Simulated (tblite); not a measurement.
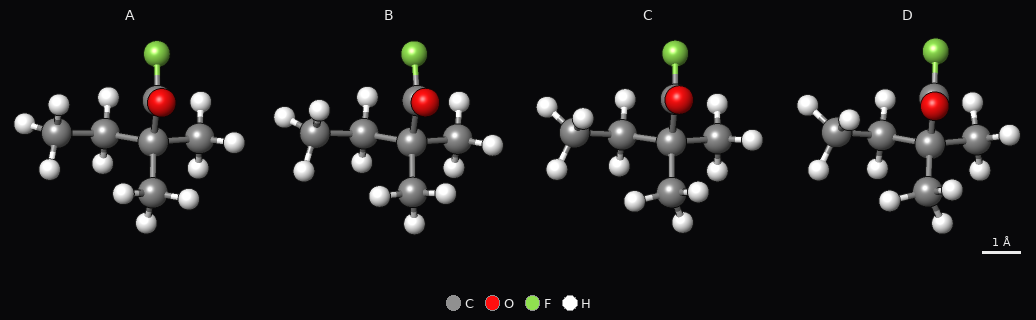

4 geometries from one relaxation of C6H11FO, in shuffled order. A ball-and-stick model, seen at a tilt.

Theory: tblite, GFN2-xTB geometry optimisation, gas phase. 

Q: Order the frames from highest to lowest energy.

A: D, C, B, A. They are steps 0, 18, 36, 83, at +75.1 kJ/mol, +8.30 kJ/mol, +2.56 kJ/mol relative to the last. The largest moves after the best rigid fit, 0.64 Å, are those of H atoms. By element the largest moves are H 0.64 Å, O 0.23 Å, C 0.20 Å, F 0.18 Å. Some distances before and after: C–H 1.136 → 1.087 Å, C–C 1.488 → 1.529 Å, C–C 1.512 → 1.542 Å, C–H 1.121 → 1.092 Å. Among the angles between lasting bonds that change: C–C–O 116.5° → 130.4°, C–C–F 119.4° → 111.3°, H–C–H 114.5° → 108.5°. Groups turn about C–C by about 30°, C–C by about 30°. Over 83 geometry steps the energy falls by 75.1 kJ/mol. The run took 0.41 s on 1 thread of Arm Neoverse V2, with other jobs on the host.
